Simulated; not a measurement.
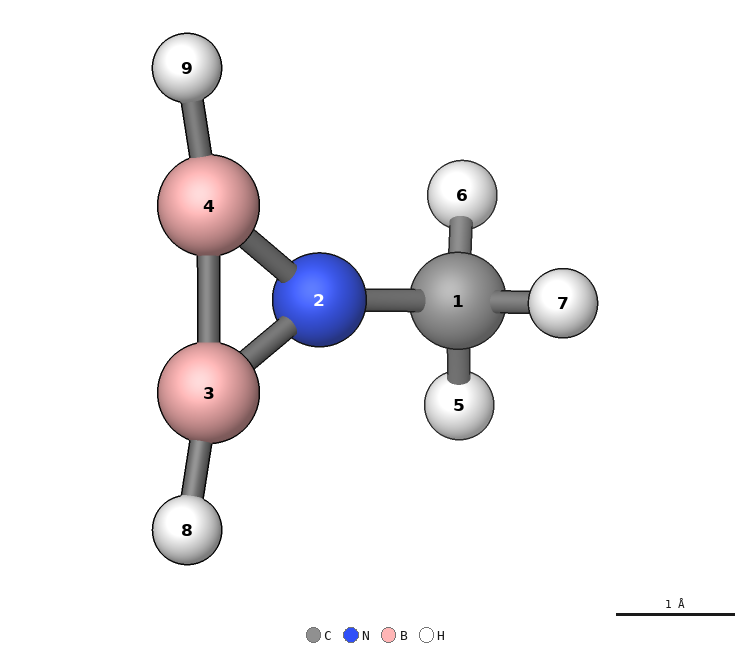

Numbered structure. The computed structure is the end point of a PBE0-D4/def2-TZVP optimisation. No frequency run is at hand to confirm it as a minimum.

Which atoms are bonded, and how long are the bonds?

```csv
bond,length (Å)
C1–N2,1.438
C1–H5,1.091
C1–H6,1.091
C1–H7,1.093
N2–B3,1.400
N2–B4,1.400
B3–B4,1.589
B3–H8,1.187
B4–H9,1.187
```

A run of the PBE0-D4/def2-TZVP calculation behind this (9 atoms in its input) took 16 s on 2 threads of Intel Xeon Platinum 8259CL. The host was shared with other jobs. The program was a development build.
